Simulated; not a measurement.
# Tm chain started as a zigzag: period, moment and channels by functional

How many channels does the Tm chain started as a zigzag carry, and how sure is the answer?

Main program and level: unnamed code; DFT PBE, plane waves, PAW; relaxation of a chain's period, in the first sound run; inputs show where later runs differ.

In doubt: a part-filled 4f shell, where there is one, can sit in one of many states, so energies may not be the lowest and differences between runs may mislead; derivatives with an open 4f shell can jump between states, which bears on forces and vibrations.

## 1. Starting point

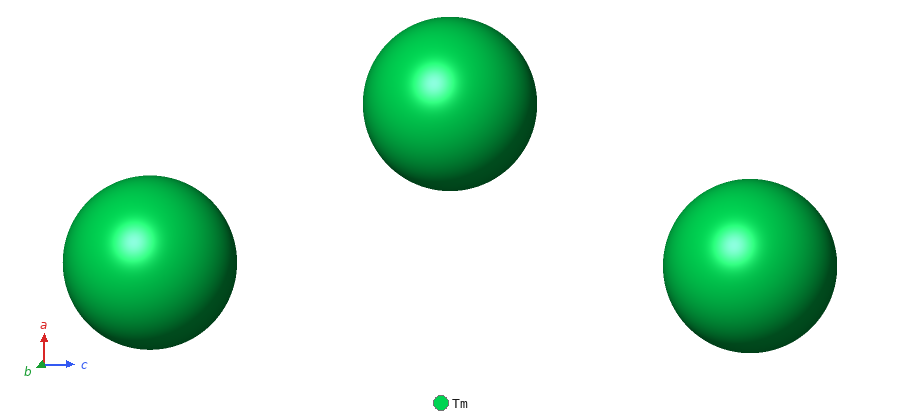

The starting structure, seen from the side, with the c axis across the page (thulium green). Some periodic images of atoms are drawn too.

The cell holds 2 atoms: 2 Tm. Its edges and angles: a = 9.000 Å, b = 7.500 Å, c = 6.375 Å, α = 90.0°, β = 90.0°, γ = 90.0°. Vacuum lies along a and b. The structure's axis is c.

## 2. Relaxation of atoms and period, level PBE, functional PBE

Band widths follow the bond lengths, so the chain is relaxed first. The atoms and the third cell vector are free; the box across stays fixed as vacuum. Moments are seeded so that a magnetic state can form if it lies lower. A Fermi-Dirac smearing is set since the result may be a metal. The pressure printed is a third of the stress's trace over the whole box, vacuum included; only the stress along the axis is relaxed.

File input.yaml:

```yaml
crystal:
  lattice:
    - [9.0, 0.0, 0.0]
    - [0.0, 7.5, 0.0]
    - [0.0, 0.0, 6.3748816204]
  atoms:
    - { symbol: Tm, position: [0.40584487, 0.5, 0.0], spin: 2.0 }
    - { symbol: Tm, position: [0.59415513, 0.5, 0.5], spin: 2.0 }
magnetization:
  spin_polarized: true
kpoints:
  mp_grid: { grid: [1, 1, 13] }
scf:
  occupations: { method: fermi_dirac, width: 0.05 }
hamiltonian:
  xc: pbe
relax:
  cell: { fix: [a, b, alpha, beta, gamma] }
  max_steps: 60
```

Command:

```
> dft run input.yaml --threads 4 --pin off --max-ram 8192MiB --backend cpu --events-out ev --progress --plain --runs-dir out
```

Numbers of over 12 decimals in the logs are rounded to 6 here.

What it wrote:

```text
Engine: dft, aarch64-unknown-linux-gnu
Pseudopotentials: kind: paw
Pseudopotential: Tm, paw, valence charge 23, recommended cutoff 420 eV (normal), Tm.paw
Functional definition: PBE
  parameter kappa = 0.804
  parameter beta = 0.066725
  exchange = pbe_x(kappa = kappa, mu = beta*pi^2/3)
  correlation = pbe_c(beta = beta)
Crystal: 2 atoms, lattice volume = 430.305 Å³
Basis set: ecut = 420 eV, 8439 PW (Γ), exchange–correlation on 128×108×90 points (8 copies of the dense FFT grid, shifted against one another)
Bands: 30, of which v1, the nominal top of the filled ones, is band 23 counted from 1 (22 counted from 0)
Symmetry: 8 space group operations
Space group: Pmma (ITA 51), of the structure as read, at distance tolerance 7.5e-5 Å
Magnetic group: BNS 51.289 (UNI 387), of the structure as read, at distance tolerance 7.5e-5 Å
k-points: 7 of 13
Non-local potential: Tm, projectors of the file, l = 0: 3, l = 1: 2, l = 2: 2, l = 3: 3
PAW form: soft (Blöchl's): semilocal exchange-correlation on the pseudo side does not see the compensation charge
PAW one-centre angular grid: Tm, 590 points (default); XC on 64 Gauss nodes
Initial density: superposition of atomic densities (neutral atoms: chi_scale 0, normalization atom)
Starting moments: Σ|m| = 4 μB on 2 of 2 sites
Initial wavefunctions: pseudopotential atomic-orbital guess
Functional: x = pbe(κ = 0.804, μ = 0.219515), c = pbe(β = 0.066725)
SCF iter   1: F=—  HF=-25818.306989 eV  |F-HF|=—  |Δ(HF+E_count)|=         —  Δρ=1.42e-2 (↑5.56e-3 ↓1.42e-2)  dr2=1.55e0  dr2_m=2.37e-1  M=3.255 μB ∫|m|=3.257 μB  β_m=0.30  ethr=3.10e-3  ⟨swp⟩=7.6  Hψ=1827  notcnv=0
Mixer restart at iter 1: flushing history
preconditioner: auto → LDOS  [metal: Δε(μ)=0.049 eV  Ē_g=1.397 eV  σ=0.050 eV  W_gap=0.24  n_scr=42 (ndim 8)  ℏωp=9.8 eV  f_vac=0.609  D(μ)=44.11/eV (n_scr^D=578)]
spin=Collinear: LDOS preconditioning applied to the charge; magnetization (m = ρ↑ − ρ↓) channel mixes plain (no charge-response kernel on spin).
SCF iter   2: F=—  HF=-25818.531830 eV  |F-HF|=—  |Δ(HF+E_count)|=   2.25e-1  Δρ=7.88e-3 (↑4.62e-3 ↓7.88e-3)  dr2=3.75e-1  dr2_m=1.16e-1  M=3.169 μB ∫|m|=3.178 μB  β_m=0.42  ethr=3.10e-3  ⟨swp⟩=3.6  Hψ=893  notcnv=0
SCF iter   3: F=—  HF=-25818.994170 eV  |F-HF|=—  |Δ(HF+E_count)|=         —  Δρ=6.85e-3 (↑4.34e-3 ↓6.85e-3)  dr2=5.56e-2  dr2_m=1.13e-1  M=2.838 μB ∫|m|=2.895 μB  β_m=0.42  ethr=8.15e-4  ⟨swp⟩=3.6  Hψ=968  notcnv=0
Mixer restart at iter 3: flushing history
SCF iter   4: F=—  HF=-25819.529078 eV  |F-HF|=—  |Δ(HF+E_count)|=         —  Δρ=4.82e-3 (↑4.36e-3 ↓4.82e-3)  dr2=2.18e-2  dr2_m=7.45e-2  M=2.742 μB ∫|m|=2.826 μB  β_m=1.00  ethr=1.21e-4  ⟨swp⟩=3.9  Hψ=923  notcnv=0
Mixer restart at iter 4: flushing history
SCF iter   5: F=—  HF=-25819.610673 eV  |F-HF|=—  |Δ(HF+E_count)|=   8.16e-2  Δρ=5.12e-3 (↑3.31e-3 ↓5.12e-3)  dr2=1.74e-2  dr2_m=6.59e-2  M=2.365 μB ∫|m|=2.513 μB  β_m=0.42  ethr=1.09e-4  ⟨swp⟩=4.5  Hψ=1091  notcnv=0
SCF iter   6: F=—  HF=-25819.663643 eV  |F-HF|=—  |Δ(HF+E_count)|=   5.30e-2  Δρ=3.11e-3 (↑3.00e-3 ↓3.11e-3)  dr2=5.80e-3  dr2_m=3.57e-2  M=2.292 μB ∫|m|=2.444 μB  β_m=0.71  ethr=3.78e-5  ⟨swp⟩=3.7  Hψ=930  notcnv=0
SCF iter   7: F=—  HF=-25819.711774 eV  |F-HF|=—  |Δ(HF+E_count)|=   4.81e-2  Δρ=3.28e-3 (↑1.80e-3 ↓3.28e-3)  dr2=1.85e-2  dr2_m=2.17e-2  M=2.121 μB ∫|m|=2.268 μB  β_m=0.54  ethr=1.26e-5  ⟨swp⟩=4.0  Hψ=1073  notcnv=0
SCF iter   8: F=—  HF=-25819.753822 eV  |F-HF|=—  |Δ(HF+E_count)|=   4.20e-2  Δρ=7.19e-4 (↑6.46e-4 ↓7.19e-4)  dr2=1.39e-3  dr2_m=1.64e-3  M=1.993 μB ∫|m|=2.103 μB  β_m=0.83  ethr=1.26e-5  ⟨swp⟩=3.9  Hψ=1214  notcnv=0
SCF iter   9: F=—  HF=-25819.761173 eV  |F-HF|=—  |Δ(HF+E_count)|=   7.35e-3  Δρ=5.96e-4 (↑3.69e-4 ↓5.96e-4)  dr2=2.87e-3  dr2_m=1.24e-4  M=1.951 μB ∫|m|=2.067 μB  β_m=0.65  ethr=3.03e-6  ⟨swp⟩=3.6  Hψ=1273  notcnv=0
SCF iter  10: F=—  HF=-25819.760893 eV  |F-HF|=—  |Δ(HF+E_count)|=   2.80e-4  Δρ=1.49e-4 (↑1.49e-4 ↓1.14e-4)  dr2=4.92e-5  dr2_m=5.62e-5  M=1.959 μB ∫|m|=2.077 μB  β_m=0.82  ethr=3.03e-6  ⟨swp⟩=2.0  Hψ=805  notcnv=0
SCF iter  11: F=—  HF=-25819.761569 eV  |F-HF|=—  |Δ(HF+E_count)|=   6.76e-4  Δρ=9.58e-5 (↑9.58e-5 ↓6.95e-5)  dr2=2.78e-5  dr2_m=2.19e-5  M=1.960 μB ∫|m|=2.105 μB  β_m=0.91  ethr=1.07e-7  ⟨swp⟩=3.4  Hψ=1064  notcnv=0
SCF iter  12: F=—  HF=-25819.761701 eV  |F-HF|=—  |Δ(HF+E_count)|=   1.32e-4  Δρ=5.27e-5 (↑4.14e-5 ↓5.27e-5)  dr2=7.18e-6  dr2_m=6.19e-6  M=1.965 μB ∫|m|=2.123 μB  β_m=0.96  ethr=6.04e-8  ⟨swp⟩=2.6  Hψ=847  notcnv=0
SCF iter  13: F=—  HF=-25819.995556 eV  |F-HF|=—  |Δ(HF+E_count)|=         —  Δρ=5.37e-3 (↑1.10e-4 ↓5.37e-3)  dr2=1.89e-2  dr2_m=2.86e-2  M=1.963 μB ∫|m|=2.163 μB  β_m=1.00  ethr=1.56e-8  ⟨swp⟩=3.1  Hψ=1008  notcnv=0
Mixer restart at iter 13: flushing history
SCF iter  14: F=—  HF=-25819.755033 eV  |F-HF|=—  |Δ(HF+E_count)|=   2.41e-1  Δρ=3.11e-4 (↑2.69e-4 ↓3.11e-4)  dr2=6.16e-4  dr2_m=2.57e-5  M=1.960 μB ∫|m|=2.165 μB  β_m=0.96  ethr=1.09e-4  ⟨swp⟩=2.8  Hψ=794  notcnv=0
SCF iter  15: F=—  HF=-25819.755908 eV  |F-HF|=—  |Δ(HF+E_count)|=   8.75e-4  Δρ=4.80e-4 (↑3.46e-4 ↓4.80e-4)  dr2=2.49e-3  dr2_m=2.35e-5  M=1.960 μB ∫|m|=2.174 μB  β_m=0.96  ethr=1.34e-6  ⟨swp⟩=3.4  Hψ=1192  notcnv=0
SCF iter  16: F=—  HF=-25819.755820 eV  |F-HF|=—  |Δ(HF+E_count)|=   8.80e-5  Δρ=3.64e-4 (↑3.44e-4 ↓3.64e-4)  dr2=1.86e-3  dr2_m=4.78e-6  M=1.961 μB ∫|m|=2.171 μB  β_m=0.74  ethr=1.34e-6  ⟨swp⟩=3.5  Hψ=1142  notcnv=0
SCF iter  17: F=—  HF=-25819.755435 eV  |F-HF|=—  |Δ(HF+E_count)|=   3.85e-4  Δρ=1.38e-4 (↑1.23e-4 ↓1.38e-4)  dr2=2.07e-4  dr2_m=3.84e-6  M=1.961 μB ∫|m|=2.174 μB  β_m=0.87  ethr=1.34e-6  ⟨swp⟩=2.0  Hψ=719  notcnv=0
SCF iter  18: F=—  HF=-25819.755434 eV  |F-HF|=—  |Δ(HF+E_count)|=         —  Δρ=9.57e-5 (↑7.33e-5 ↓9.57e-5)  dr2=1.05e-4  dr2_m=2.65e-6  M=1.961 μB ∫|m|=2.178 μB  ethr=4.50e-7  ⟨swp⟩=2.5  Hψ=872  notcnv=0
Mixer restart at iter 18: flushing history
SCF iter  19: F=—  HF=-25819.761781 eV  |F-HF|=—  |Δ(HF+E_count)|=         —  Δρ=3.83e-5 (↑3.83e-5 ↓2.16e-5)  dr2=2.70e-6  dr2_m=3.02e-6  M=1.966 μB ∫|m|=2.140 μB  β_m=0.87  ethr=1.56e-8  ⟨swp⟩=7.3  Hψ=1275  notcnv=0
SCF iter  20: F=—  HF=-25819.761790 eV  |F-HF|=—  |Δ(HF+E_count)|=   8.70e-6  Δρ=4.27e-5 (↑1.15e-5 ↓4.27e-5)  dr2=5.68e-6  dr2_m=1.76e-6  M=1.966 μB ∫|m|=2.142 μB  β_m=0.87  ethr=5.87e-9  ⟨swp⟩=3.1  Hψ=1121  notcnv=0
SCF iter  21: F=—  HF=-25820.059818 eV  |F-HF|=—  |Δ(HF+E_count)|=         —  Δρ=5.54e-3 (↑6.92e-5 ↓5.54e-3)  dr2=2.02e-2  dr2_m=3.02e-2  M=1.967 μB ∫|m|=2.162 μB  β_m=1.00  ethr=5.87e-9  ⟨swp⟩=3.0  Hψ=969  notcnv=0
Mixer restart at iter 21: flushing history
[...]
relax step  19: F+E_penalty+E_count = -25820.06328999 eV  Δ(F+E_penalty+E_count) = -8.289e-4 eV  max|allowed force component| = 2.510e-3 eV/Å  Δτ_max = 0.0178 Å  P = -0.197 GPa  Ω = 580.131 Å³  energy of the carried Pulay correction = -4.678e-3 eV  fix = [a, b, alpha, beta, gamma]  reactions: a -0.126, b -0.460 GPa  (17 SCF iters, accepted)
relax step  20: F+E_penalty+E_count = -25820.06347583 eV  Δ(F+E_penalty+E_count) = -1.858e-4 eV  max|allowed force component| = 1.224e-3 eV/Å  Δτ_max = 0.0503 Å  P = -0.196 GPa  Ω = 580.130 Å³  energy of the carried Pulay correction = -4.678e-3 eV  fix = [a, b, alpha, beta, gamma]  reactions: a -0.126, b -0.460 GPa  (20 SCF iters, accepted)
Basis set: ecut = 420 eV, 11343 PW (Γ), exchange–correlation on 128×108×120 points (8 copies of the dense FFT grid, shifted against one another)
iter 1 solved again at ethr=3.71e-6 eV; its pass at ethr=3.10e-3 eV (dr2=1.71e-3 eV) is discarded
SCF iter   1: F=—  HF=-25820.029952 eV  |F-HF|=—  |Δ(HF+E_count)|=         —  Δρ=2.28e-4 (↑2.28e-4 ↓1.92e-4)  dr2=6.78e-4  dr2_m=2.62e-6  M=2.000 μB ∫|m|=2.057 μB  β_m=0.65  ethr=3.71e-6  ⟨swp⟩=3.9  Hψ=3099  notcnv=0
preconditioner: auto → Resta (q_TF=auto, 1.788 Å⁻¹)  ε∞=22.5  [insulator: Δε(μ)=0.508 eV  Ē_g=1.822 eV  σ=0.050 eV  W_gap=0.59  n_scr=56 (ndim 8)  ℏωp=8.4 eV  f_vac=0.647  D(μ)=26.55/eV (n_scr^D=232)  ε∞_Penn≈22.5  vacuum switching on, ρ_ref=2.4e-4 e/Å³]
spin=Collinear: Resta preconditioning applied to the charge; magnetization (m = ρ↑ − ρ↓) channel mixes plain (no charge-response kernel on spin).
[...]
SCF iter   5: F=—  HF=-25820.067703 eV  |F-HF|=—  |Δ(HF+E_count)|=   2.19e-3  Δρ=1.44e-5 (↑1.44e-5 ↓1.10e-5)  dr2=1.68e-5  dr2_m=3.46e-8  M=2.000 μB ∫|m|=2.057 μB  β_m=0.85  ethr=2.43e-8  ⟨swp⟩=3.9  Hψ=836  notcnv=0
SCF iter   6: F=—  HF=-25820.068149 eV  |F-HF|=—  |Δ(HF+E_count)|=   4.46e-4  Δρ=5.70e-6 (↑5.70e-6 ↓4.35e-6)  dr2=3.55e-6  dr2_m=1.37e-8  M=2.000 μB ∫|m|=2.057 μB  β_m=0.85  ethr=2.43e-8  ⟨swp⟩=2.1  Hψ=579  notcnv=0
SCF iter   7: F=—  HF=-25820.068183 eV  |F-HF|=—  |Δ(HF+E_count)|=   3.40e-5  Δρ=3.16e-6 (↑3.16e-6 ↓2.71e-6)  dr2=1.63e-6  dr2_m=4.80e-9  M=2.000 μB ∫|m|=2.057 μB  β_m=0.93  ethr=7.72e-9  ⟨swp⟩=3.0  Hψ=759  notcnv=0
SCF iter   8: F=—  HF=-25820.068192 eV  |F-HF|=—  |Δ(HF+E_count)|=   8.61e-6  Δρ=1.25e-6 (↑1.05e-6 ↓1.25e-6)  dr2=5.86e-8  dr2_m=4.32e-10  M=2.000 μB ∫|m|=2.057 μB  β_m=0.96  ethr=3.53e-9  ⟨swp⟩=2.0  Hψ=543  notcnv=0
SCF iter   9: F=—  HF=-25820.068194 eV  |F-HF|=—  |Δ(HF+E_count)|=   2.09e-6  Δρ=9.13e-7 (↑9.13e-7 ↓8.41e-7)  dr2=9.54e-8  dr2_m=1.98e-10  M=2.000 μB ∫|m|=2.057 μB  β_m=0.96  ethr=1.27e-10  ⟨swp⟩=3.0  Hψ=795  notcnv=0
SCF iter  10: F=—  HF=-25820.068196 eV  |F-HF|=—  |Δ(HF+E_count)|=   1.84e-6  Δρ=3.78e-7 (↑3.33e-7 ↓3.78e-7)  dr2=4.83e-9  dr2_m=3.20e-11  M=2.000 μB ∫|m|=2.057 μB  β_m=0.87  ethr=1.27e-10  ⟨swp⟩=2.8  Hψ=673  notcnv=0
SCF iter  11: F=—  HF=-25820.068196 eV  |F-HF|=—  |Δ(HF+E_count)|=   9.46e-8  Δρ=1.71e-7 (↑1.38e-7 ↓1.71e-7)  dr2=1.45e-9  dr2_m=7.80e-12  M=2.000 μB ∫|m|=2.057 μB  β_m=0.94  ethr=1.05e-11  ⟨swp⟩=2.0  Hψ=639  notcnv=0
SCF iter  12: F=—  HF=-25820.068213 eV  |F-HF|=—  |Δ(HF+E_count)|=   1.68e-5  Δρ=1.65e-7 (↑1.63e-7 ↓1.65e-7)  dr2=1.00e-9  dr2_m=7.75e-12  M=2.000 μB ∫|m|=2.057 μB  β_m=0.90  ethr=3.15e-12  ⟨swp⟩=4.0  Hψ=1066  notcnv=0
SCF iter  13: F=—  HF=-25820.068213 eV  |F-HF|=—  |Δ(HF+E_count)|=   2.13e-7  Δρ=2.30e-7 (↑2.09e-7 ↓2.30e-7)  dr2=9.11e-10  dr2_m=1.95e-12  M=2.000 μB ∫|m|=2.057 μB  β_m=0.67  ethr=2.17e-12  ⟨swp⟩=2.9  Hψ=830  notcnv=0
SCF iter  14: F=—  HF=-25820.068213 eV  |F-HF|=—  |Δ(HF+E_count)|=   3.69e-8  Δρ=4.35e-8 (↑3.71e-8 ↓4.35e-8)  dr2=1.45e-10  dr2_m=5.84e-13  M=2.000 μB ∫|m|=2.057 μB  β_m=0.83  ethr=1.98e-12  ⟨swp⟩=2.8  Hψ=792  notcnv=0
SCF iter  15: F=—  HF=-25820.068213 eV  |F-HF|=—  |Δ(HF+E_count)|=   8.25e-9  Δρ=2.76e-8 (↑2.28e-8 ↓2.76e-8)  dr2=4.77e-11  dr2_m=3.66e-13  M=2.000 μB ∫|m|=2.057 μB  β_m=0.89  ethr=1.00e-12  ⟨swp⟩=2.0  Hψ=585  notcnv=0
SCF iter  16: F=—  HF=-25820.068213 eV  |F-HF|=—  |Δ(HF+E_count)|=   1.66e-9  Δρ=1.10e-8 (↑1.07e-8 ↓1.10e-8)  dr2=7.08e-12  dr2_m=6.91e-14  M=2.000 μB ∫|m|=2.057 μB  β_m=0.94  ethr=1.00e-12  ⟨swp⟩=2.0  Hψ=598  notcnv=0
SCF iter  17: F=-25820.068213 eV  HF=-25820.068213 eV  |F-HF|=6.48e-10  |Δ(HF+E_count)|=   1.91e-9  Δρ=2.35e-8 (↑5.38e-9 ↓2.35e-8)  dr2=2.68e-12  dr2_m=7.26e-13  M=2.000 μB ∫|m|=2.057 μB  ethr=1.00e-12  ⟨swp⟩=4.6  Hψ=2038  notcnv=0
SCF 21 converged in 17 iterations: F = -25820.068213 eV  dr2 = 2.68e-12
relax step  21: F+E_penalty+E_count = -25820.06821291 eV  Δ(F+E_penalty+E_count) = -4.737e-3 eV  max|allowed force component| = 1.217e-3 eV/Å  Δτ_max = 0.0000 Å  P = -0.194 GPa  Ω = 580.130 Å³  fix = [a, b, alpha, beta, gamma]  reactions: a -0.123, b -0.457 GPa  stress off target by 3.56e-3 GPa on what of the cell is left free  SCF on the basis re-selected at this cell (its energy is not comparable with the rows above)  (17 SCF iters)
basis re-selected at this cell: Δ(F+E_penalty+E_count) = -4.737e-3 eV, ΔP = +0.002 GPa vs the last step (what re-selecting the basis moved, of the pressure what is left beyond the Pulay correction that the steps carried, after the strain that the cell walked since its last selection, with what the two solves' SCF thresholds leave and, on support functions, any second-order correction that the steps lacked; it is no measure of the basis error at this ecutwfc). The dense FFT grid was sized anew with the basis: this SCF ran on 64×54×60 points, the steps before it on 64×54×54, so part of this shift can come from that change (see relax.cell in the input reference). [rest of the remark cut]
SCF converged after 17 iterations
Magnetization: 1.9998 μB (23.9999 up, 22.0001 down)
Absolute magnetization: 2.0525 μB (∫|ρ↑−ρ↓|, with the PAW one-centre terms)
Spin contamination: 0.0052 ħ² per cell (⟨S²⟩ above its minimum at these occupations)
Per-site moments (μB) at R_I (Å): [(1.008516, 1.773231), (1.008516, 1.773231)]
Free energy (F): -25820.068213 eV
Harris-Foulkes:  -25820.068213 eV  (|F-HF|=6.48e-10)
Internal energy: -25819.877148 eV  (E = F + TS)
E sigma→0 (E₀):  -25819.972681 eV
Entropy (-TS):   -0.191065 eV (-95.532 meV/atom)
Fermi energy:    -0.737868 eV
--- Per-component energies (eV) ---
  E_band       = -553.686985
  E_kinetic    = 674.441779
  E_local      = -20165.391665  (includes V_loc(G=0)·N_el)
  E_nonlocal   = 3080.948626
  E_hartree    = 8820.863421
  E_xc         = -315.394401
  E_vxc        = -368.587680  (∫ρ·V_xc dr)
  E_paw        = -15193.573233  (= ΣΔE_a)
  E_vpaw       = -1416.824778  (= ΣTr[D̂ρ^β])
  E_aug_tail   = -0.000022  (compensation charges beyond the density's cutoff)
  E_ewald      = -2721.771654
  E_smearing   = -0.191065  (= −TS)
  E_closure    = -0.000000  (closes the sum)
  Σ components = -25820.068213   (vs F -25820.068213, Δ=0.00e0)
--- Forces (eV/Å), atoms counted from 1 ---
  atom   1  Tm     0.00121731    -0.00000000     0.00000000
  atom   2  Tm    -0.00121731     0.00000000    -0.00000000
  max |Σ_I F_I| component: 0.00e0 eV/Å
--- Stress (GPa, compression-positive) ---
       -0.122682       0.000000      -0.000000
        0.000000      -0.457030       0.000000
       -0.000000       0.000000      -0.003561
  P = ⅓ Tr σ = -0.1944 GPa (-1.944 kbar)
--- Relaxed structure (19 steps of the walk, 18 accepted, 2 SCFs on fresh bases) ---
  F+E_penalty+E_count = -25820.06821291 eV   max|allowed force component| = 1.217e-3 eV/Å   (the final SCF, on the basis selected at the relaxed cell)
  cell:  # Å, volume = 580.1301 Å³
    - [9.0, 0, 0]
    - [0, 7.5, 0]
    - [0, 0, 8.594520]
  atoms:
    - { symbol: Tm, position: [0.493729, 0.5, 0.0] }
    - { symbol: Tm, position: [0.506271, 0.5, 0.5] }
```

The job ended after 2.1 min (4 threads of Arm Neoverse V2, shared host; peak memory 0.93 GiB).

(Continued in part 2 of 4.)

[Logs are printed without paths, hosts, clocks, repeated set-up lines and the standing remarks that a program may print on its own settings, such as how far it seeks lower states.]

[Hosts, paths, dates, database ids (printed as entryN), source tags and the programs' standing remarks are cut or masked in the printed files.]
